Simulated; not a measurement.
CH5FGe: geometry relaxation

CH5FGe, set up with RKS BHLYP-D4/def2-SVP.

It belongs to a series of runs on one base structure; here: start relaxed.

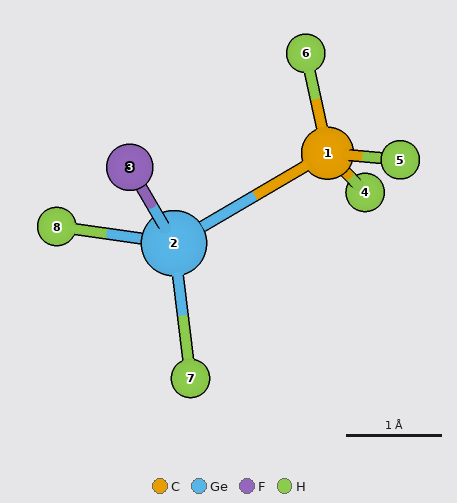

Fig. 1: The structure as given in the input (ball-and-stick view, seen at a tilt; atoms are numbered from 1 in the order of the input). Sticks mark near contacts. Bond lengths as drawn: C–Ge 1.96 Å, C–H 1.09 Å, F–Ge 1.75 Å and Ge–H 1.51 Å.

### Input file
```yaml
crystal:
  periodic: [false, false, false]
  atoms:
    - { symbol: C, position_ang: [-0.61593, 0.80256, -0.34624] }
    - { symbol: Ge, position_ang: [0.44664, -0.76685, 0.1676] }
    - { symbol: F, position_ang: [1.41382, -0.22279, 1.52236] }
    - { symbol: H, position_ang: [-1.26101, 0.59211, -1.19367] }
    - { symbol: H, position_ang: [0.04761, 1.62364, -0.60876] }
    - { symbol: H, position_ang: [-1.23415, 1.11691, 0.49187] }
    - { symbol: H, position_ang: [1.50523, -1.21964, -0.80223] }
    - { symbol: H, position_ang: [-0.30222, -1.92594, 0.76907] }
basis:
  gaussian: { orbitals: def2-SVP }
hamiltonian:
  xc: bhlyp
  dispersion: d4
relax:
  f_tol: 0.02
  max_steps: 40
scf:
  lower_state_search: "off"
```

Hardware: 1 CPU thread, shared host.

Run as:
```bash
dft run input.yaml --threads 1 --pin off --max-ram 2048MiB --backend cpu --events-out ev --progress --plain --runs-dir out
```

### What the program printed
```
Error: YAML parse error: error: line 15 column 7: hamiltonian.xc: unknown variant `bhlyp`, expected one of `lda`, `lda-pw`, `pw92`, `pbe`, `pbesol`, `rpbe`, `revpbe`, `blyp`, `pbe0`, `revpbe0`, `b3lyp`, `b3lyp5`, `hse06`, `wpbeh`, `hiss`, `lc_wpbe`, `cam_b3lyp`, `hf`, `r2scan`, `r2scanh`, `r2scan0`, `r2scan50`
  --> <input>:15:7
   |
13 |   gaussian: { orbitals: def2-SVP }
14 | hamiltonian:
15 |   xc: bhlyp
   |       ^ hamiltonian.xc: unknown variant `bhlyp`, expected one of `lda`, `lda-pw`, `pw92`, `pbe`, `pbesol`, `rpbe`, `revpbe`, `blyp`, `pbe0`, `revpbe0`, `b3lyp`, `b3lyp5`, `hse06`, `wpbeh`, `hiss`, `lc_wpbe`, `cam_b3lyp`, `hf`, `r2scan`, `r2scanh`, `r2scan0`, `r2scan50`
16 |   dispersion: d4
17 | relax:
   |
```

### What the run reported

- outcome: refused by the program

### Diagnosis

The program refused the input: “YAML parse error: error: line 15 column 7: hamiltonian.xc: unknown variant `bhlyp`, expected one of `lda`, `lda-pw`, `pw92`, `pbe`, `pbesol`, `rpbe`, `revpbe`, `blyp`, `pbe0`, `revpbe0`, `b3lyp`, `b3lyp5`, `hse06`, `wpbeh`, `hiss`, `lc_wpbe`, `cam_b3lyp`, `hf`, `r2scan`, `r2scanh`, `r2scan0`, `r2scan50` --> …”

Timing: the BHLYP-D4/def2-SVP relaxation behind this (8 atoms in its input) lasted 0.02 s of wall time on one thread (processor not recorded). The program was a development build.
